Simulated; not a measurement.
C8H11N (charge +1): geometry relaxation

C8H11N, charge +1, multiplicity 2, computed with UKS PBE0-D4/def2-TZVP.

Figures and captions count atoms from 1; the log counts them from 0 in places.

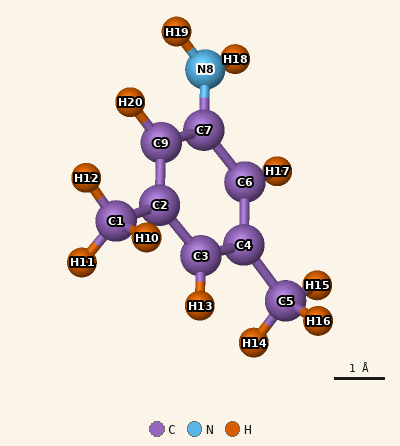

**Figure 1.** The input geometry (ball-and-stick view, seen at a tilt; atoms are numbered from 1 in the order of the input). Bond lengths as drawn: C–C 1.39 to 1.50 Å, C–H 1.10 to 1.11 Å, C–N 1.34 Å and H–N 1.02 Å.

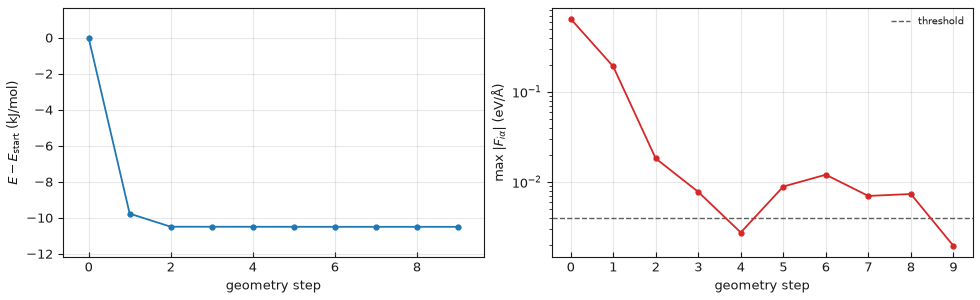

**Figure 2.** Progress of the relaxation, step by step (the first geometry is step 0 here and step 1 in the log).

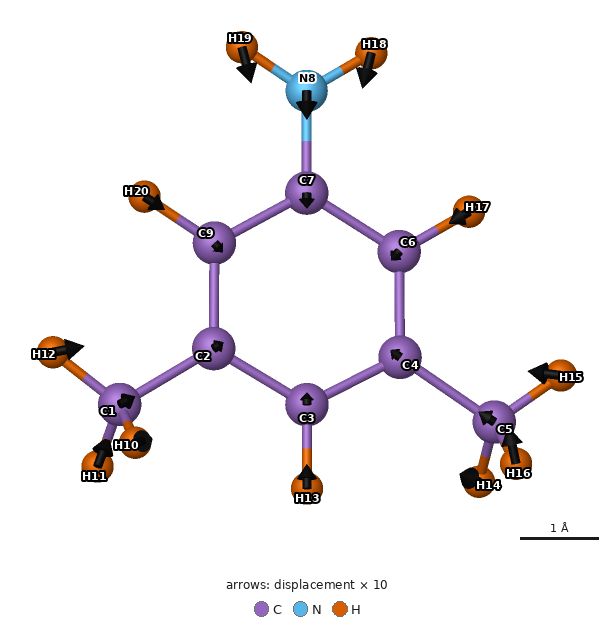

**Figure 3.** The starting structure with the displacements as black arrows, magnified 10 times (ball-and-stick view, seen at a tilt). The two geometries are laid on each other by the best rigid fit. The largest move after the best rigid fit is that of H16, 0.050 Å. By element the largest moves are H 0.050 Å, N 0.039 Å, C 0.025 Å. Among the contacts that change: C2–C9 1.389 → 1.367 Å, C7–N8 1.343 → 1.325 Å, C1–H10 1.110 → 1.093 Å, C3–H13 1.102 → 1.086 Å. Over 9 geometry steps the energy falls by 10.5 kJ/mol. Largest force component: 0.65 eV/Å at the start, 0.002 eV/Å at the end. (Atoms are counted from 1 in the order of the input.)

These pictures come from the run below.

### The input
```yaml
crystal:
  periodic: [false, false, false]
  atoms:
    - { symbol: C, position_ang: [2.82817438, 0.47517666, -0.60064361] }
    - { symbol: C, position_ang: [1.37622346, 0.27751953, -0.28280004] }
    - { symbol: C, position_ang: [0.88041804, -1.03735915, -0.01483073] }
    - { symbol: C, position_ang: [-0.48902002, -1.31291731, 0.29375255] }
    - { symbol: C, position_ang: [-0.92214783, -2.72273403, 0.56383916] }
    - { symbol: C, position_ang: [-1.37415671, -0.24374653, 0.33249522] }
    - { symbol: C, position_ang: [-0.90746083, 1.08972822, 0.06874684] }
    - { symbol: "N", position_ang: [-1.77129784, 2.1173811, 0.10917315] }
    - { symbol: C, position_ang: [0.47535452, 1.33323357, -0.23794327] }
    - { symbol: H, position_ang: [3.11001864, -0.09745618, -1.50900757] }
    - { symbol: H, position_ang: [3.46523239, 0.0918314, 0.22346266] }
    - { symbol: H, position_ang: [3.07828954, 1.53850915, -0.7690286] }
    - { symbol: H, position_ang: [1.58943333, -1.88089448, -0.04803287] }
    - { symbol: H, position_ang: [-0.37805043, -3.13689695, 1.43847861] }
    - { symbol: H, position_ang: [-2.00676273, -2.79586935, 0.76342957] }
    - { symbol: H, position_ang: [-0.67938144, -3.37908136, -0.29760769] }
    - { symbol: H, position_ang: [-2.43785407, -0.40646529, 0.56479187] }
    - { symbol: H, position_ang: [-2.76232748, 1.9735758, 0.32496573] }
    - { symbol: H, position_ang: [-1.46708664, 3.07816596, -0.07451166] }
    - { symbol: H, position_ang: [0.81017172, 2.36297924, -0.43646933] }
magnetization:
  spin_polarized: true
  initial_magnetization: 1
total_charge: 1
basis:
  gaussian: { orbitals: def2-TZVP }
hamiltonian:
  xc: pbe0
  dispersion: d4
relax:
  f_tol: 0.004
  max_steps: 150
```

Launch command:
```bash
dft run input.yaml --threads 8 --pin off --max-ram 22528MiB --backend cpu --events-out ev --progress --plain --runs-dir out
```

### Output
```
The last accepted step is kept in [file] (removed where the run ends without a failure and the disk answers)
Engine: dft, x86_64-unknown-linux-gnu
Functional definition: PBE0
  parameter a = 0.25
  parameter kappa = 0.804
  parameter beta = 0.06672455060314922
  exchange = (1 - a)*pbe_x(kappa = kappa, mu = beta*pi^2/3) + a*exact_x
  correlation = pbe_c(beta = beta)
2079 factors; their error is unknown
mean field evaluation 1: about -9932.0039 eV, gradient 6.2e1 eV
mean field evaluation 2: about -9929.5939 eV, gradient 6.3e1 eV
mean field evaluation 4: about -9949.9933 eV, gradient 7.2e0 eV
mean field evaluation 8: about -9950.2492 eV, gradient 4.7e-1 eV
mean field evaluation 16: about -9950.2414 eV, gradient 3.4e-3 eV
mean field evaluation 32: about -9950.2186 eV, gradient 1.6e0 eV
mean field -9950.24142825 eV, -365.6646279724 hartree, gradient 2.3e-5 eV, S^2 0.780922; 2 other end points of the search recorded, 0 dependent functions left out
the calculation of the forces begins
reference -9950.24146437 eV, -365.6646292996 hartree; 33, 32 occupied and 312, 313 virtual orbitals, 2079 factors
relax step   1: F+E_penalty+E_count = -9950.65676038 eV  Δ(F+E_penalty+E_count) = +0.000e0 eV  max|allowed force component| = 6.459e-1 eV/Å  Δτ_max = 0.0000 Å  (65 SCF iters, accepted)
these checks for a lower state are left out or cut short: starts, cluster_reference, orbital_swaps, neighbouring_geometries, increment
2079 factors; their error is unknown
mean field -9950.33893439 eV, -365.6682112568 hartree, gradient 1.5e-5 eV, S^2 0.779014; 0 other end points of the search recorded, 0 dependent functions left out
the calculation of the forces begins
reference -9950.33897029 eV, -365.6682125763 hartree; 33, 32 occupied and 312, 313 virtual orbitals, 2079 factors
relax step   2: F+E_penalty+E_count = -9950.75795439 eV  Δ(F+E_penalty+E_count) = -1.012e-1 eV  max|allowed force component| = 1.917e-1 eV/Å  Δτ_max = 0.0380 Å  (46 SCF iters, accepted)
these checks for a lower state are left out or cut short: starts, cluster_reference, orbital_swaps, neighbouring_geometries, increment
2079 factors; their error is unknown
mean field -9950.34520842 eV, -365.6684418232 hartree, gradient 1.3e-5 eV, S^2 0.778370; 0 other end points of the search recorded, 0 dependent functions left out
the calculation of the forces begins
reference -9950.34524425 eV, -365.6684431400 hartree; 33, 32 occupied and 312, 313 virtual orbitals, 2079 factors
relax step   3: F+E_penalty+E_count = -9950.76548030 eV  Δ(F+E_penalty+E_count) = -7.526e-3 eV  max|allowed force component| = 1.823e-2 eV/Å  Δτ_max = 0.0115 Å  (47 SCF iters, accepted)
these checks for a lower state are left out or cut short: starts, cluster_reference, orbital_swaps, neighbouring_geometries, increment
2079 factors; their error is unknown
mean field -9950.34525787 eV, -365.6684436404 hartree, gradient 1.3e-5 eV, S^2 0.778381; 0 other end points of the search recorded, 0 dependent functions left out
the calculation of the forces begins
reference -9950.34529370 eV, -365.6684449572 hartree; 33, 32 occupied and 312, 313 virtual orbitals, 2079 factors
relax step   4: F+E_penalty+E_count = -9950.76550278 eV  Δ(F+E_penalty+E_count) = -2.248e-5 eV  max|allowed force component| = 7.771e-3 eV/Å  Δτ_max = 0.0017 Å  (46 SCF iters, accepted)
these checks for a lower state are left out or cut short: starts, cluster_reference, orbital_swaps, neighbouring_geometries, increment
2079 factors; their error is unknown
mean field -9950.34528304 eV, -365.6684445653 hartree, gradient 1.3e-5 eV, S^2 0.778383; 0 other end points of the search recorded, 0 dependent functions left out
the calculation of the forces begins
reference -9950.34531887 eV, -365.6684458821 hartree; 33, 32 occupied and 312, 313 virtual orbitals, 2079 factors
relax step   5: F+E_penalty+E_count = -9950.76551426 eV  Δ(F+E_penalty+E_count) = -1.148e-5 eV  max|allowed force component| = 2.750e-3 eV/Å  Δτ_max = 0.0030 Å  (47 SCF iters, accepted)
these checks for a lower state are left out or cut short: starts, cluster_reference, orbital_swaps, neighbouring_geometries, increment
2079 factors; their error is unknown
mean field evaluation 64: about -9950.3453 eV, gradient 6.4e-4 eV
mean field -9950.34529564 eV, -365.6684450286 hartree, gradient 1.3e-5 eV, S^2 0.778383; 0 other end points of the search recorded, 0 dependent functions left out
the calculation of the forces begins
reference -9950.34533147 eV, -365.6684463454 hartree; 33, 32 occupied and 312, 313 virtual orbitals, 2079 factors
relax step   6: F+E_penalty+E_count = -9950.76552308 eV  Δ(F+E_penalty+E_count) = -8.825e-6 eV  max|allowed force component| = 8.898e-3 eV/Å  Δτ_max = 0.0046 Å  (47 SCF iters, accepted)
these checks for a lower state are left out or cut short: starts, cluster_reference, orbital_swaps, neighbouring_geometries, increment
2079 factors; their error is unknown
mean field -9950.34530858 eV, -365.6684455040 hartree, gradient 1.3e-5 eV, S^2 0.778381; 0 other end points of the search recorded, 0 dependent functions left out
the calculation of the forces begins
reference -9950.34534441 eV, -365.6684468207 hartree; 33, 32 occupied and 312, 313 virtual orbitals, 2079 factors
relax step   7: F+E_penalty+E_count = -9950.76553546 eV  Δ(F+E_penalty+E_count) = -1.238e-5 eV  max|allowed force component| = 1.204e-2 eV/Å  Δτ_max = 0.0099 Å  (45 SCF iters, accepted)
these checks for a lower state are left out or cut short: starts, cluster_reference, orbital_swaps, neighbouring_geometries, increment
2079 factors; their error is unknown
mean field -9950.34530994 eV, -365.6684455541 hartree, gradient 1.3e-5 eV, S^2 0.778380; 0 other end points of the search recorded, 0 dependent functions left out
the calculation of the forces begins
reference -9950.34534577 eV, -365.6684468707 hartree; 33, 32 occupied and 312, 313 virtual orbitals, 2079 factors
relax step   8: F+E_penalty+E_count = -9950.76554420 eV  Δ(F+E_penalty+E_count) = -8.739e-6 eV  max|allowed force component| = 7.001e-3 eV/Å  Δτ_max = 0.0044 Å  (46 SCF iters, accepted)
these checks for a lower state are left out or cut short: starts, cluster_reference, orbital_swaps, neighbouring_geometries, increment
2079 factors; their error is unknown
mean field -9950.34530172 eV, -365.6684452518 hartree, gradient 1.3e-5 eV, S^2 0.778380; 0 other end points of the search recorded, 0 dependent functions left out
the calculation of the forces begins
reference -9950.34533754 eV, -365.6684465684 hartree; 33, 32 occupied and 312, 313 virtual orbitals, 2079 factors
relax step   9: F+E_penalty+E_count = -9950.76554451 eV  Δ(F+E_penalty+E_count) = -3.109e-7 eV  max|allowed force component| = 7.354e-3 eV/Å  Δτ_max = 0.0035 Å  (47 SCF iters, accepted)
these checks for a lower state are left out or cut short: starts, cluster_reference, orbital_swaps, neighbouring_geometries, increment
2079 factors; their error is unknown
mean field -9950.34530708 eV, -365.6684454488 hartree, gradient 1.3e-5 eV, S^2 0.778380; 0 other end points of the search recorded, 0 dependent functions left out
the calculation of the forces begins
reference -9950.34534290 eV, -365.6684467654 hartree; 33, 32 occupied and 312, 313 virtual orbitals, 2079 factors
relax step  10: F+E_penalty+E_count = -9950.76554766 eV  Δ(F+E_penalty+E_count) = -3.147e-6 eV  max|allowed force component| = 1.961e-3 eV/Å  Δτ_max = 0.0008 Å  (47 SCF iters, accepted)
2079 factors; their error is unknown
mean field evaluation 96: about -9950.3601 eV, gradient 5.3e-1 eV
mean field evaluation 128: about -9949.2534 eV, gradient 6.6e0 eV
mean field -9950.34530708 eV, -365.6684454488 hartree, gradient 1.3e-5 eV, S^2 0.778380; 3 other end points of the search recorded, 0 dependent functions left out
the calculation of the forces begins
reference -9950.34534290 eV, -365.6684467654 hartree; 33, 32 occupied and 312, 313 virtual orbitals, 2079 factors
Total energy: -9950.76558349 eV, -365.6838903220 hartree
Atom 0 at     2.804548     0.470967    -0.592639 Å, force     0.000391    -0.000017    -0.000429 eV/Å
Atom 1 at     1.360477     0.276195    -0.279528 Å, force    -0.000050     0.000621     0.000384 eV/Å
Atom 2 at     0.869996    -1.024893    -0.014114 Å, force     0.000518    -0.000491     0.000477 eV/Å
Atom 3 at    -0.485091    -1.297487     0.291306 Å, force    -0.000472     0.000219     0.000178 eV/Å
Atom 4 at    -0.914022    -2.699794     0.557521 Å, force    -0.000071    -0.000845     0.000419 eV/Å
Atom 5 at    -1.358065    -0.246076     0.330082 Å, force     0.001209    -0.000742    -0.000912 eV/Å
Atom 6 at    -0.894172     1.073683     0.067534 Å, force    -0.001353     0.001961     0.001033 eV/Å
Atom 7 at    -1.746542     2.087658     0.107053 Å, force     0.000003     0.000002    -0.000158 eV/Å
Atom 8 at     0.474832     1.316801    -0.236797 Å, force     0.000300    -0.001536    -0.000412 eV/Å
Atom 9 at     3.085286    -0.105820    -1.477806 Å, force    -0.000114     0.000090     0.000125 eV/Å
Atom 10 at     3.426503     0.114110     0.232484 Å, force    -0.000156     0.000018     0.000096 eV/Å
Atom 11 at     3.041673     1.518117    -0.774618 Å, force    -0.000004    -0.000068     0.000042 eV/Å
Atom 12 at     1.568505    -1.855733    -0.046225 Å, force     0.000082    -0.000248    -0.000438 eV/Å
Atom 13 at    -0.360754    -3.114963     1.404029 Å, force    -0.000274     0.000312    -0.000448 eV/Å
Atom 14 at    -1.978614    -2.762585     0.777954 Å, force     0.000392     0.000014    -0.000140 eV/Å
Atom 15 at    -0.701857    -3.335348    -0.306243 Å, force    -0.000101     0.000408     0.000244 eV/Å
Atom 16 at    -2.406629    -0.401929     0.559319 Å, force    -0.000504     0.000004     0.000170 eV/Å
Atom 17 at    -2.722798     1.945188     0.320144 Å, force    -0.000437    -0.000555     0.000160 eV/Å
Atom 18 at    -1.445952     3.033908    -0.074712 Å, force     0.000563     0.000348    -0.000221 eV/Å
Atom 19 at     0.800445     2.332681    -0.432480 Å, force     0.000077     0.000506    -0.000171 eV/Å
Dipole moment:    -0.468300     0.557089     0.021725 e Å
```

### Trajectory as extended XYZ (Å, eV, eV/Å), 5 of the 10 frames kept, from step=1 to step=10
```
20
Properties=species:S:1:pos:R:3:forces:R:3 step=1 energy=-9950.65676
C     2.8282    0.4752   -0.6006    0.2894  -0.0287  -0.0591
C     1.3762    0.2775   -0.2828   -0.6110   0.2271   0.0932
C     0.8804   -1.0374   -0.0148   -0.0637   0.0759   0.0024
C    -0.4890   -1.3129    0.2938   -0.1212   0.6451  -0.0588
C    -0.9221   -2.7227    0.5638   -0.0192  -0.2930   0.0483
C    -1.3742   -0.2437    0.3325    0.2656  -0.3288  -0.0115
C    -0.9075    1.0897    0.0687   -0.1517   0.1803   0.0076
N    -1.7713    2.1174    0.1092    0.1814  -0.2157  -0.0086
C     0.4754    1.3332   -0.2379    0.2780  -0.3180  -0.0151
H     3.1100   -0.0975   -1.5090   -0.1683   0.2847   0.4246
H     3.4652    0.0918    0.2235   -0.3327   0.1999  -0.3735
H     3.0783    1.5385   -0.7690   -0.1560  -0.5121   0.0893
H     1.5894   -1.8809   -0.0480   -0.3611   0.4295   0.0169
H    -0.3780   -3.1369    1.4385   -0.2647   0.2322  -0.4070
H    -2.0068   -2.7959    0.7634    0.5281   0.0704  -0.1026
H    -0.6794   -3.3791   -0.2976   -0.1285   0.3450   0.3928
H    -2.4379   -0.4065    0.5648    0.5390   0.0938  -0.1190
H    -2.7623    1.9736    0.3250    0.6459   0.0637  -0.1369
H    -1.4671    3.0782   -0.0745   -0.1686  -0.6313   0.1146
H     0.8102    2.3630   -0.4365   -0.1806  -0.5200   0.1024
20
Properties=species:S:1:pos:R:3:forces:R:3 step=3 energy=-9950.76548
C     2.8039    0.4710   -0.5949   -0.0002   0.0002  -0.0003
C     1.3604    0.2761   -0.2797   -0.0007   0.0026  -0.0002
C     0.8698   -1.0248   -0.0145    0.0031  -0.0039  -0.0009
C    -0.4851   -1.2975    0.2910   -0.0024   0.0013   0.0007
C    -0.9140   -2.6994    0.5591   -0.0001   0.0002   0.0008
C    -1.3581   -0.2461    0.3298    0.0092  -0.0145  -0.0009
C    -0.8938    1.0734    0.0679   -0.0151   0.0182   0.0015
N    -1.7462    2.0875    0.1079    0.0059  -0.0072  -0.0004
C     0.4749    1.3169   -0.2362    0.0125  -0.0117  -0.0008
H     3.0791   -0.0923   -1.4903   -0.0001  -0.0034  -0.0042
H     3.4283    0.0989    0.2214    0.0016  -0.0013   0.0055
H     3.0438    1.5199   -0.7615    0.0008   0.0042  -0.0010
H     1.5682   -1.8557   -0.0474    0.0023  -0.0027   0.0002
H    -0.3774   -3.1049    1.4209    0.0037  -0.0008   0.0039
H    -1.9825   -2.7646    0.7580   -0.0041  -0.0001   0.0013
H    -0.6810   -3.3417   -0.2938    0.0006  -0.0014  -0.0057
H    -2.4064   -0.4029    0.5587   -0.0067   0.0057   0.0005
H    -2.7223    1.9448    0.3208   -0.0068   0.0003   0.0013
H    -1.4454    3.0336   -0.0734    0.0009   0.0067  -0.0011
H     0.8015    2.3323   -0.4315   -0.0045   0.0076  -0.0002
20
Properties=species:S:1:pos:R:3:forces:R:3 step=5 energy=-9950.76551
C     2.8042    0.4707   -0.5945    0.0004  -0.0002  -0.0006
C     1.3605    0.2761   -0.2797   -0.0004  -0.0001   0.0005
C     0.8700   -1.0250   -0.0145   -0.0009   0.0006  -0.0012
C    -0.4851   -1.2975    0.2911    0.0003   0.0006   0.0006
C    -0.9138   -2.6997    0.5588    0.0003  -0.0004   0.0010
C    -1.3580   -0.2461    0.3299   -0.0020   0.0009  -0.0007
C    -0.8942    1.0738    0.0678    0.0026  -0.0027   0.0008
N    -1.7465    2.0878    0.1077   -0.0004   0.0004  -0.0001
C     0.4749    1.3168   -0.2364   -0.0007   0.0020   0.0001
H     3.0800   -0.0951   -1.4883    0.0001   0.0004   0.0017
H     3.4278    0.1009    0.2236   -0.0005   0.0009  -0.0008
H     3.0439    1.5195   -0.7637   -0.0004  -0.0011  -0.0002
H     1.5684   -1.8560   -0.0473   -0.0005   0.0007   0.0005
H    -0.3740   -3.1065    1.4182   -0.0004  -0.0001  -0.0020
H    -1.9818   -2.7648    0.7615    0.0012   0.0002   0.0002
H    -0.6840   -3.3406   -0.2963   -0.0010   0.0007   0.0007
H    -2.4067   -0.4020    0.5589    0.0014  -0.0003  -0.0004
H    -2.7228    1.9453    0.3207    0.0015   0.0005  -0.0004
H    -1.4458    3.0342   -0.0737   -0.0007  -0.0015   0.0003
H     0.8006    2.3328   -0.4317    0.0000  -0.0015   0.0000
20
Properties=species:S:1:pos:R:3:forces:R:3 step=8 energy=-9950.76554
C     2.8046    0.4708   -0.5928   -0.0001   0.0001   0.0004
C     1.3605    0.2763   -0.2793    0.0016  -0.0019  -0.0022
C     0.8700   -1.0249   -0.0141   -0.0002   0.0009   0.0019
C    -0.4851   -1.2975    0.2915    0.0008  -0.0027  -0.0024
C    -0.9139   -2.6999    0.5576    0.0002  -0.0006   0.0018
C    -1.3581   -0.2461    0.3300   -0.0017   0.0070   0.0000
C    -0.8943    1.0738    0.0675    0.0050  -0.0053   0.0018
N    -1.7466    2.0877    0.1071   -0.0029   0.0035  -0.0003
C     0.4749    1.3168   -0.2367   -0.0065   0.0029   0.0005
H     3.0845   -0.1048   -1.4791   -0.0002   0.0009   0.0015
H     3.4267    0.1123    0.2315   -0.0003   0.0006  -0.0012
H     3.0421    1.5182   -0.7734    0.0000  -0.0012   0.0002
H     1.5685   -1.8558   -0.0464   -0.0002   0.0001  -0.0003
H    -0.3621   -3.1140    1.4057   -0.0017   0.0004  -0.0024
H    -1.9789   -2.7630    0.7759    0.0022  -0.0002  -0.0005
H    -0.6994   -3.3359   -0.3052   -0.0007   0.0014   0.0020
H    -2.4067   -0.4015    0.5593    0.0008  -0.0029  -0.0003
H    -2.7228    1.9453    0.3202    0.0005  -0.0011  -0.0001
H    -1.4460    3.0340   -0.0746    0.0009  -0.0006  -0.0001
H     0.8001    2.3329   -0.4323    0.0026  -0.0014  -0.0004
20
Properties=species:S:1:pos:R:3:forces:R:3 step=10 energy=-9950.76555
C     2.8045    0.4710   -0.5926    0.0004   0.0000  -0.0004
C     1.3605    0.2762   -0.2795   -0.0001   0.0006   0.0004
C     0.8700   -1.0249   -0.0141    0.0005  -0.0005   0.0005
C    -0.4851   -1.2975    0.2913   -0.0005   0.0002   0.0002
C    -0.9140   -2.6998    0.5575   -0.0001  -0.0008   0.0004
C    -1.3581   -0.2461    0.3301    0.0012  -0.0007  -0.0009
C    -0.8942    1.0737    0.0675   -0.0014   0.0020   0.0010
N    -1.7465    2.0877    0.1071    0.0000   0.0000  -0.0002
C     0.4748    1.3168   -0.2368    0.0003  -0.0015  -0.0004
H     3.0853   -0.1058   -1.4778   -0.0001   0.0001   0.0001
H     3.4265    0.1141    0.2325   -0.0002   0.0000   0.0001
H     3.0417    1.5181   -0.7746    0.0000  -0.0001   0.0000
H     1.5685   -1.8557   -0.0462    0.0001  -0.0002  -0.0004
H    -0.3608   -3.1150    1.4040   -0.0003   0.0003  -0.0004
H    -1.9786   -2.7626    0.7780    0.0004   0.0000  -0.0001
H    -0.7019   -3.3353   -0.3062   -0.0001   0.0004   0.0002
H    -2.4066   -0.4019    0.5593   -0.0005   0.0000   0.0002
H    -2.7228    1.9452    0.3201   -0.0004  -0.0006   0.0002
H    -1.4460    3.0339   -0.0747    0.0006   0.0003  -0.0002
H     0.8004    2.3327   -0.4325    0.0001   0.0005  -0.0002
```

### Summary

```csv
quantity,value
outcome,converged
total energy,−9950.7656 eV
mean-field energy,−9950.3453 eV
⟨S²⟩,0.778
SCF solution under orbital rotations,stable
largest force (length of the vector) at the end,0.003 eV/Å
hardware,"8 threads of Intel Xeon @ 2.70GHz, 189 GiB of memory available, shared host"
wall time,2.6 min (CPU time 17 min)
peak memory,1.8 GiB
```
